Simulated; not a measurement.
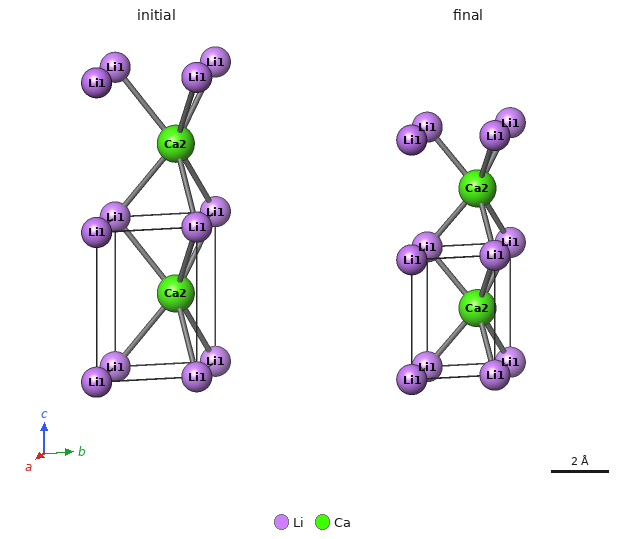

The structure of a crystal of LiCa (a generated structure, set up in P-6m2) before (left) and after (right) a relaxation, at one scale.

Style: ball-and-stick. Shown: the cell of the calculation, repeated 1 × 1 × 2 with one cell outlined, slightly off an axis.

The run lets cell and atoms move.

The calculation used Kohn-Sham DFT of a periodic cell, PBE, built-in PAW.

Input
```yaml
crystal:
  lattice:
    - [3.79269, 0.0, 0.0]
    - [-1.89634, 3.28457, 0.0]
    - [0.0, 0.0, 5.38518]
  atoms:
    - { symbol: Li, position: [0.0, 0.0, 0.0] }
    - { symbol: Ca, position: [0.33333, 0.66667, 0.5] }
hamiltonian:
  xc: pbe
  pseudopotentials: { kind: paw }
kpoints:
  mp_grid: { grid: [8, 8, 5] }
scf:
  occupations: { method: fermi_dirac, width: 0.05 }
output:
  forces: true
  stress: true
  eigenvalues: true
relax:
  f_tol: 0.01
  max_steps: 40
  cell: { stress_tol: 0.05, p_target: 20.0 }
```

Run as
```bash
dft run input.yaml --threads 2 --pin off --max-ram 5632MiB --backend cpu --events-out ev --progress --plain --runs-dir out
```

### Summarise the run.

Over 6 accepted moves (7 points after the start) the energy rises by 1.259 eV per cell of the calculation. With the target pressure of 20 GPa, the enthalpy E + pV changes by −2.507 eV per cell of the calculation. All forces vanish by symmetry, so only the cell relaxes. Pressure: −0.02 GPa at the start and 20.02 GPa at the end. At 1 point the geometry stayed and the basis and grid were re-selected for the new cell (energy shift of 0.5 meV per cell of the calculation at most each time). No atom moves by more than 0.005 Å relative to the cell. Cell: a = b 3.793 → 3.146 Å (−17.1 %), c 5.385 → 4.308 Å (−20.0 %). Volume −45.0 %. Near-neighbour distances that change, for instance: Li1–Ca2 3.471 → 2.817 Å, Ca2–Ca2 3.793 → 3.146 Å. Among the angles between lasting bonds that change: Ca2–Li1–Ca2 101.8° → 99.7°. The space group stays P-6m2 (No. 187).

Time and hardware: the PBE cell relaxation behind this (2 atoms in its input) took 11 s of wall time on 2 threads of Arm Neoverse V1, with a peak memory of 0.33 GiB. The host was shared, so the time is rough. The program was a development build.
